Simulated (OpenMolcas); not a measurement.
# A workflow on CH3Li (SMILES [Li][CH3])

We compute the energy (HF/STO-3G), then the energy (CASSCF(8,11)/STO-3G), then the energy (CASPT2(8,11)/STO-3G), then a single-point energy, then a single-point energy (SC-NEVPT2(8,11)/STO-3G), then the energy, then the energy (MC-PDFT[tPBE](8,11)/STO-3G) of CH3Li. 

Program for the calculation: OpenMolcas 26.06.

### 1 The structure to begin with

The species is CH3Li (5 atoms), meant as a singlet with charge 0. SMILES: `[Li][CH3]`. The C2–H4 distance was set to 1.369 Å, away from the relaxed value.

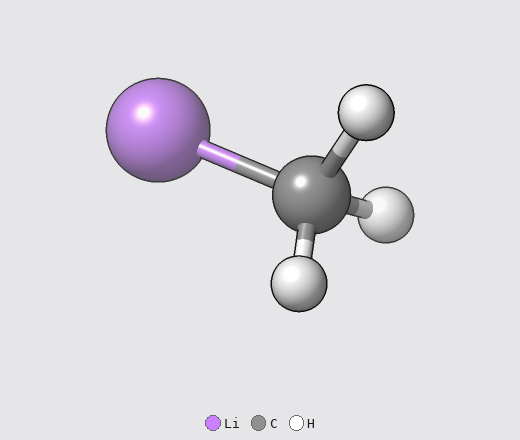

Viewed from a chosen angle; lithium purple, carbon grey, hydrogen white.

### 2 The energy at HF/STO-3G (run 1)

Contents of step1.input:

```
>>> EXPORT MOLCAS_PRINT=2
&GATEWAY
BasLib
$CurrDir
Coord
5
angstrom
Li       1.380043       0.831205      -1.039161
C       -0.091157      -0.081775      -0.223781
H       -0.098797      -1.159545      -0.415041
H       -0.106170       0.039000       1.140100
H       -1.071897       0.274485      -0.553241
Basis
STO-3G
Group
NoSym
&SEWARD
&SCF
PrOrbitals
1 1
```

The basis set STO-3G is read from a file made from the Basis Set Exchange's data (not shown).

Run with:

```bash
$ export MOLCAS_MEM=1860
$ pymolcas step1.input > step1.log
```

The log of the run:

```text
--- Start Module: gateway ---
[...]
--- Stop Module: gateway /rc=_RC_ALL_IS_WELL_ ---
--- Start Module: seward ---
[...]
      Basis functions           13
--- Stop Module: seward /rc=_RC_ALL_IS_WELL_ ---
--- Start Module: scf ---
[...]
       Convergence after  10 Iterations
[...]
::    Total SCF energy                                -46.3758119496
[...]
      Total spin, S                                     0.0000000000
[...]
      Total electronic charge=   12.000000
      Total            charge=   -0.000000
[...]
      Dipole Moment (debye):
      Origin of the operator (angstrom)=    0.3313    0.1814   -0.4448
                   X=  3.2248E+00               Y=  1.9743E+00               Z= -1.9503E+00           Total=  4.2545E+00
      Quadrupole Moment (debye*angstrom):
[...]
--- Stop Module: scf /rc=_RC_ALL_IS_WELL_ ---
[...]
```

Wall time 1.5 s (1 thread of Arm Neoverse V1, shared host); peak memory 0.37 GiB.

### 3 The energy at CASSCF(8,11)/STO-3G (run 2)

Contents of step2.inp:

```
* CH3Li CASSCF
>>> EXPORT MOLCAS_PRINT=2

&GATEWAY
  BASLIB=$CurrDir
  COORD
  5
  angstrom
  Li       1.380043       0.831205      -1.039161
  C       -0.091157      -0.081775      -0.223781
  H       -0.098797      -1.159545      -0.415041
  H       -0.106170       0.039000       1.140100
  H       -1.071897       0.274485      -0.553241
  BASIS=STO-3G
  GROUP=NoSym

&SEWARD

&RASSCF
  FILEORB=$CurrDir/step1.ScfOrb
  SPIN=1
  NACTEL=8 0 0
  INACTIVE=2
  RAS2=11
  ORBLISTING=Nothing
```

The basis set STO-3G is read from a file made from the Basis Set Exchange's data (not shown).

Run with:

```bash
$ export MOLCAS_MEM=1860
$ pymolcas step2.inp > step2.log
```

The log of the run:

```text
--- Start Module: gateway ---
[...]
--- Stop Module: gateway /rc=_RC_ALL_IS_WELL_ ---
--- Start Module: seward ---
[...]
      Basis functions           13
--- Stop Module: seward /rc=_RC_ALL_IS_WELL_ ---
--- Start Module: rasscf ---
[...]
      Number of active orbitals                 11
[...]
      Spin quantum number                      0.0
[...]
      Active orbitals                           11
[...]
      Number of CSFs                         32670
[...]
      Number of root(s) required                 1
[...]
      Convergence after  5 iterations
[...]
      printout of CI-coefficients larger than  0.05 for root  1
      energy=     -46.480698
      conf/sym  11111111111     Coeff  Weight
             1  22220000000  -0.95938 0.92041
           261  22200002000   0.07032 0.00495
           265  22200000200   0.10106 0.01021
           285  22ud000ud00   0.11209 0.01256
           345  22020002000   0.09566 0.00915
           417  20220000020   0.06694 0.00448
[...]
      Natural orbitals and occupation numbers for root  1
      sym 1:   1.980447   1.971001   1.947408   1.936335   0.000814   0.004169   0.005464   0.056107   0.050736   0.025120
               0.022398
[...]
::    RASSCF root number  1 Total energy:    -46.48069836
[...]
      Total electronic charge=   12.000000
      Total            charge=   -0.000000
[...]
      Dipole Moment (debye):
      Origin of the operator (angstrom)=    0.3313    0.1814   -0.4448
                   X=  2.5153E+00               Y=  1.5406E+00               Z= -1.4641E+00           Total=  3.2930E+00
      Quadrupole Moment (debye*angstrom):
[...]
--- Stop Module: rasscf /rc=_RC_ALL_IS_WELL_ ---
[...]
```

Wall time 2.9 s (1 thread of Arm Neoverse V1, shared host); peak memory 0.37 GiB.

### 4 A single-point energy at CASPT2(8,11)/STO-3G (run 3)

Contents of step3.input:

```
* CH3Li CASPT2
&GATEWAY
BasLib=$CurrDir
Coord
5
angstrom
Li       1.380043       0.831205      -1.039161
C       -0.091157      -0.081775      -0.223781
H       -0.098797      -1.159545      -0.415041
H       -0.106170       0.039000       1.140100
H       -1.071897       0.274485      -0.553241
Basis=STO-3G
Group=NoSym
&SEWARD
&RASSCF
FileOrb=$CurrDir/step2.RasOrb
Spin=1
Nactel=8 0 0
Inactive=2
Ras2=11
OrbListing=Nothing
&CASPT2
IPEA=0.25
Imaginary=0.1
Frozen=1
```

The basis set STO-3G is read from a file made from the Basis Set Exchange's data (not shown).

Run with:

```bash
$ export MOLCAS_MEM=1860
$ pymolcas step3.input > step3.log
```

The log of the run:

```text
--- Start Module: gateway ---
[...]
--- Stop Module: gateway /rc=_RC_ALL_IS_WELL_ ---
[...]
      Basis functions           13
[...]
--- Start Module: rasscf ---
[...]
      Number of active orbitals                 11
[...]
      Spin quantum number                      0.0
[...]
      Active orbitals                           11
[...]
      Number of CSFs                         32670
[...]
      Number of root(s) required                 1
[...]
      Convergence after  6 iterations
[...]
      printout of CI-coefficients larger than  0.05 for root  1
      energy=     -46.480698
      conf/sym  11111111111     Coeff  Weight
             1  22220000000   0.95938 0.92041
           261  22200002000  -0.07033 0.00495
           265  22200000200  -0.10105 0.01021
           285  22ud000ud00  -0.11207 0.01256
           345  22020002000  -0.09566 0.00915
           417  20220000020  -0.06695 0.00448
[...]
      Natural orbitals and occupation numbers for root  1
      sym 1:   1.980447   1.971001   1.947409   1.936336   0.000814   0.004169   0.005464   0.056107   0.050735   0.025120
               0.022399
[...]
::    RASSCF root number  1 Total energy:    -46.48069836
[...]
      Total electronic charge=   12.000000
      Total            charge=   -0.000000
[...]
      Dipole Moment (debye):
      Origin of the operator (angstrom)=    0.3313    0.1814   -0.4448
                   X=  2.5153E+00               Y=  1.5406E+00               Z= -1.4641E+00           Total=  3.2930E+00
      Quadrupole Moment (debye*angstrom):
[...]
--- Stop Module: rasscf /rc=_RC_ALL_IS_WELL_ ---
[...]
--- Start Module: caspt2 ---
[...]
 ###    WARNING: User changed nr of frozen orbitals.                         ###
 ###############################################################################
[...]
      E2 (Variational):          -0.0002488772
      Total energy:             -46.4809472361
[...]
      Reference weight:           0.99993
[...]
::    CASPT2 Root  1     Total energy:    -46.48094724
[...]
--- Stop Module: caspt2 /rc=_RC_ALL_IS_WELL_ ---
[...]
```

Run time: 14 s. Hardware: 1 thread of Arm Neoverse V1, shared host; peak memory 0.37 GiB.

### 5 A single-point energy at CASPT2[IPEA 0](8,11)/STO-3G (run 4)

Contents of step4.input:

```
&GATEWAY
 BASLIB = $CurrDir
 COORD
 5
 angstrom
 Li       1.380043       0.831205      -1.039161
 C       -0.091157      -0.081775      -0.223781
 H       -0.098797      -1.159545      -0.415041
 H       -0.106170       0.039000       1.140100
 H       -1.071897       0.274485      -0.553241
 BASIS = STO-3G
 GROUP = NoSym

&SEWARD

&RASSCF
 FILEORB = $CurrDir/step2.RasOrb
 SPIN = 1
 NACTEL = 8 0 0
 INACTIVE = 2
 RAS2 = 11
 ORBLISTING = Nothing

&CASPT2
 IPEA = 0
 IMAGINARY = 0.1
 FROZEN = 1
```

The basis set STO-3G is read from a file made from the Basis Set Exchange's data (not shown).

Run with:

```bash
$ export MOLCAS_MEM=1860
$ pymolcas step4.input > step4.log
```

The log of the run:

```text
--- Start Module: gateway ---
[...]
--- Stop Module: gateway /rc=_RC_ALL_IS_WELL_ ---
[...]
      Basis functions           13
[...]
--- Start Module: rasscf ---
[...]
      Number of active orbitals                 11
[...]
      Spin quantum number                      0.0
[...]
      Active orbitals                           11
[...]
      Number of CSFs                         32670
[...]
      Number of root(s) required                 1
[...]
      Convergence after  6 iterations
[...]
      printout of CI-coefficients larger than  0.05 for root  1
      energy=     -46.480698
      conf/sym  11111111111     Coeff  Weight
             1  22220000000   0.95938 0.92041
           261  22200002000  -0.07033 0.00495
           265  22200000200  -0.10105 0.01021
           285  22ud000ud00  -0.11207 0.01256
           345  22020002000  -0.09566 0.00915
           417  20220000020  -0.06695 0.00448
[...]
      Natural orbitals and occupation numbers for root  1
      sym 1:   1.980447   1.971001   1.947409   1.936336   0.000814   0.004169   0.005464   0.056107   0.050735   0.025120
               0.022399
[...]
::    RASSCF root number  1 Total energy:    -46.48069836
[...]
      Total electronic charge=   12.000000
      Total            charge=   -0.000000
[...]
      Dipole Moment (debye):
      Origin of the operator (angstrom)=    0.3313    0.1814   -0.4448
                   X=  2.5153E+00               Y=  1.5406E+00               Z= -1.4641E+00           Total=  3.2930E+00
      Quadrupole Moment (debye*angstrom):
[...]
--- Stop Module: rasscf /rc=_RC_ALL_IS_WELL_ ---
[...]
--- Start Module: caspt2 ---
[...]
 ###    WARNING: User changed nr of frozen orbitals.                         ###
 ###############################################################################
[...]
      E2 (Variational):          -0.0002508365
      Total energy:             -46.4809491954
[...]
      Reference weight:           0.99993
[...]
::    CASPT2 Root  1     Total energy:    -46.48094920
[...]
--- Stop Module: caspt2 /rc=_RC_ALL_IS_WELL_ ---
[...]
```

Run time: 14 s. Hardware: 1 thread of Arm Neoverse V1, shared host; peak memory 0.37 GiB.

### 6 The energy at SC-NEVPT2(8,11)/STO-3G (run 5)

Contents of step5.input:

```
&GATEWAY
  BasLib=$CurrDir
  Coord
  5
  angstrom
  Li       1.380043       0.831205      -1.039161
  C       -0.091157      -0.081775      -0.223781
  H       -0.098797      -1.159545      -0.415041
  H       -0.106170       0.039000       1.140100
  H       -1.071897       0.274485      -0.553241
  Basis=STO-3G
  Group=NoSym

&SEWARD

&RASSCF
  FileOrb=$CurrDir/step2.RasOrb
  Spin=1
  Nactel=8 0 0
  Inactive=2
  Ras2=11
  OrbListing=Nothing

&CASPT2
  SC-NEVPT2
  Frozen=1
```

The basis set STO-3G is read from a file made from the Basis Set Exchange's data (not shown).

Run with:

```bash
$ export MOLCAS_MEM=1860
$ pymolcas step5.input > step5.log
```

The log of the run:

```text
--- Start Module: gateway ---
[...]
--- Stop Module: gateway /rc=_RC_ALL_IS_WELL_ ---
[...]
      Basis functions           13
[...]
--- Start Module: rasscf ---
[...]
      Number of active orbitals                 11
[...]
      Spin quantum number                      0.0
[...]
      Active orbitals                           11
[...]
      Number of CSFs                         32670
[...]
      Number of root(s) required                 1
[...]
      Convergence after  6 iterations
[...]
      printout of CI-coefficients larger than  0.05 for root  1
      energy=     -46.480698
      conf/sym  11111111111     Coeff  Weight
             1  22220000000   0.95938 0.92041
           261  22200002000  -0.07033 0.00495
           265  22200000200  -0.10105 0.01021
           285  22ud000ud00  -0.11207 0.01256
           345  22020002000  -0.09566 0.00915
           417  20220000020  -0.06695 0.00448
[...]
      Natural orbitals and occupation numbers for root  1
      sym 1:   1.980447   1.971001   1.947409   1.936336   0.000814   0.004169   0.005464   0.056107   0.050735   0.025120
               0.022399
[...]
::    RASSCF root number  1 Total energy:    -46.48069836
[...]
      Total electronic charge=   12.000000
      Total            charge=   -0.000000
[...]
      Dipole Moment (debye):
      Origin of the operator (angstrom)=    0.3313    0.1814   -0.4448
                   X=  2.5153E+00               Y=  1.5406E+00               Z= -1.4641E+00           Total=  3.2930E+00
      Quadrupole Moment (debye*angstrom):
[...]
--- Stop Module: rasscf /rc=_RC_ALL_IS_WELL_ ---
[...]
--- Start Module: caspt2 ---
[...]
 ###    WARNING: User changed nr of frozen orbitals.                         ###
 ###############################################################################
[...]
      E2 (Variational):          -0.0002517934
[...]
      E2 (Variational):          -0.0002495710
      Total energy:             -46.4809479300
[...]
      Reference weight:           0.99993
[...]
::    SC-NEVPT2 Root  1     Total energy:    -46.48094793
[...]
--- Stop Module: caspt2 /rc=_RC_ALL_IS_WELL_ ---
[...]
```

It took 26 s on 1 thread of Arm Neoverse V1, shared host; peak memory 0.37 GiB.

### 7 A single-point energy at PC-NEVPT2(8,11)/STO-3G (run 6)

Contents of step6.inp:

```
&GATEWAY
BasLib=$CurrDir
Coord
5
angstrom
Li       1.380043       0.831205      -1.039161
C       -0.091157      -0.081775      -0.223781
H       -0.098797      -1.159545      -0.415041
H       -0.106170       0.039000       1.140100
H       -1.071897       0.274485      -0.553241
Basis=STO-3G
Group=NoSym
&SEWARD
&RASSCF
FileOrb=$CurrDir/step2.RasOrb
Spin=1
Nactel=8 0 0
Inactive=2
Ras2=11
OrbListing=Nothing
&CASPT2
PC-NEVPT2
Frozen=1
```

The basis set STO-3G is read from a file made from the Basis Set Exchange's data (not shown).

Run with:

```bash
$ export MOLCAS_MEM=1860
$ pymolcas step6.inp > step6.log
```

The log of the run:

```text
--- Start Module: gateway ---
[...]
--- Stop Module: gateway /rc=_RC_ALL_IS_WELL_ ---
[...]
      Basis functions           13
[...]
--- Start Module: rasscf ---
[...]
      Number of active orbitals                 11
[...]
      Spin quantum number                      0.0
[...]
      Active orbitals                           11
[...]
      Number of CSFs                         32670
[...]
      Number of root(s) required                 1
[...]
      Convergence after  6 iterations
[...]
      printout of CI-coefficients larger than  0.05 for root  1
      energy=     -46.480698
      conf/sym  11111111111     Coeff  Weight
             1  22220000000   0.95938 0.92041
           261  22200002000  -0.07033 0.00495
           265  22200000200  -0.10105 0.01021
           285  22ud000ud00  -0.11207 0.01256
           345  22020002000  -0.09566 0.00915
           417  20220000020  -0.06695 0.00448
[...]
      Natural orbitals and occupation numbers for root  1
      sym 1:   1.980447   1.971001   1.947409   1.936336   0.000814   0.004169   0.005464   0.056107   0.050735   0.025120
               0.022399
[...]
::    RASSCF root number  1 Total energy:    -46.48069836
[...]
      Total electronic charge=   12.000000
      Total            charge=   -0.000000
[...]
      Dipole Moment (debye):
      Origin of the operator (angstrom)=    0.3313    0.1814   -0.4448
                   X=  2.5153E+00               Y=  1.5406E+00               Z= -1.4641E+00           Total=  3.2930E+00
      Quadrupole Moment (debye*angstrom):
[...]
--- Stop Module: rasscf /rc=_RC_ALL_IS_WELL_ ---
[...]
--- Start Module: caspt2 ---
[...]
 ###    WARNING: User changed nr of frozen orbitals.                         ###
 ###############################################################################
[...]
      E2 (Variational):          -0.0002517934
[...]
      E2 (Variational):          -0.0002495710
      Total energy:             -46.4809479300
[...]
      Reference weight:           0.99993
[...]
::    PC-NEVPT2 Root  1     Total energy:    -46.48095015
[...]
--- Stop Module: caspt2 /rc=_RC_ALL_IS_WELL_ ---
[...]
```

It took 27 s on 1 thread of Arm Neoverse V1, shared host; peak memory 0.37 GiB.

### 8 A single-point energy at MC-PDFT[tPBE](8,11)/STO-3G (run 7)

Contents of step7.inp:

```
>>> EXPORT MOLCAS_PRINT=2

&gateway
 baslib=$CurrDir
 coord
 5
 angstrom
 Li       1.380043       0.831205      -1.039161
 C       -0.091157      -0.081775      -0.223781
 H       -0.098797      -1.159545      -0.415041
 H       -0.106170       0.039000       1.140100
 H       -1.071897       0.274485      -0.553241
 basis=STO-3G
 group=NoSym

&seward

&rasscf
 fileorb=$CurrDir/step2.RasOrb
 spin=1
 nactel=8 0 0
 inactive=2
 ras2=11
 orblisting=Nothing

&mcpdft
 ksdft=T:PBE
```

The basis set STO-3G is read from a file made from the Basis Set Exchange's data (not shown).

Run with:

```bash
$ export MOLCAS_MEM=1860
$ pymolcas step7.inp > step7.log
```

The log of the run:

```text
--- Start Module: gateway ---
[...]
--- Stop Module: gateway /rc=_RC_ALL_IS_WELL_ ---
[...]
      Basis functions           13
[...]
--- Start Module: rasscf ---
[...]
      Number of active orbitals                 11
[...]
      Spin quantum number                      0.0
[...]
      Active orbitals                           11
[...]
      Number of CSFs                         32670
[...]
      Number of root(s) required                 1
[...]
      Convergence after  6 iterations
[...]
      printout of CI-coefficients larger than  0.05 for root  1
      energy=     -46.480698
      conf/sym  11111111111     Coeff  Weight
             1  22220000000   0.95938 0.92041
           261  22200002000  -0.07033 0.00495
           265  22200000200  -0.10105 0.01021
           285  22ud000ud00  -0.11207 0.01256
           345  22020002000  -0.09566 0.00915
           417  20220000020  -0.06695 0.00448
[...]
      Natural orbitals and occupation numbers for root  1
      sym 1:   1.980447   1.971001   1.947409   1.936336   0.000814   0.004169   0.005464   0.056107   0.050735   0.025120
               0.022399
[...]
::    RASSCF root number  1 Total energy:    -46.48069836
[...]
      Total electronic charge=   12.000000
      Total            charge=   -0.000000
[...]
      Dipole Moment (debye):
      Origin of the operator (angstrom)=    0.3313    0.1814   -0.4448
                   X=  2.5153E+00               Y=  1.5406E+00               Z= -1.4641E+00           Total=  3.2930E+00
      Quadrupole Moment (debye*angstrom):
[...]
--- Stop Module: rasscf /rc=_RC_ALL_IS_WELL_ ---
[...]
--- Start Module: mcpdft ---
[...]
 ###    WARNING: Deprecation warning: KSDF should be replaced                ###
 ###    with FUNC keyword                                                    ###
 ###############################################################################
[...]
::    MCPDFT root number  1 Total energy:    -46.65988735
--- Stop Module: mcpdft /rc=_RC_ALL_IS_WELL_ ---
[...]
```

It took 4.2 s on 1 thread of Arm Neoverse V1, shared host; peak memory 0.37 GiB.

### 9 Summary of results

| quantity | value |
| --- | --- |
| run 1, HF/STO-3G: total energy | -46.37581 Eh |
| run 1, HF/STO-3G: dipole moment | 4.25 D |
| run 1, HF/STO-3G: HOMO energy | -6.63 eV |
| run 1, HF/STO-3G: LUMO energy | 2.34 eV |
| run 1, HF/STO-3G: HOMO–LUMO gap | 8.98 eV |
| run 2, CASSCF(8,11)/STO-3G: total energy | -46.48070 Eh |
| run 2, CASSCF(8,11)/STO-3G: dipole moment (CASSCF density) | 3.29 D |
| run 3, CASPT2(8,11)/STO-3G: total energy | -46.48095 Eh |
| run 3, CASPT2(8,11)/STO-3G: dipole moment (CASSCF density) | 3.29 D |
| run 4, CASPT2[IPEA 0](8,11)/STO-3G: total energy | -46.48095 Eh |
| run 4, CASPT2[IPEA 0](8,11)/STO-3G: dipole moment (CASSCF density) | 3.29 D |
| run 5, SC-NEVPT2(8,11)/STO-3G: total energy | -46.48095 Eh |
| run 5, SC-NEVPT2(8,11)/STO-3G: dipole moment (CASSCF density) | 3.29 D |
| run 6, PC-NEVPT2(8,11)/STO-3G: total energy | -46.48095 Eh |
| run 6, PC-NEVPT2(8,11)/STO-3G: dipole moment (CASSCF density) | 3.29 D |
| run 7, MC-PDFT[tPBE](8,11)/STO-3G: total energy | -46.65989 Eh |
| run 7, MC-PDFT[tPBE](8,11)/STO-3G: dipole moment (CASSCF density) | 3.29 D |

Mulliken charges (run 2, CASSCF(8,11)/STO-3G) run from -0.17 on C2 to +0.09 on Li1; they depend strongly on the basis. Mulliken charges (run 4, CASPT2[IPEA 0](8,11)/STO-3G) of the CASSCF density run from -0.17 on C2 to +0.09 on Li1. Mulliken charges (run 7, MC-PDFT[tPBE](8,11)/STO-3G) of the CASSCF density run from -0.17 on C2 to +0.09 on Li1; they depend strongly on the basis.
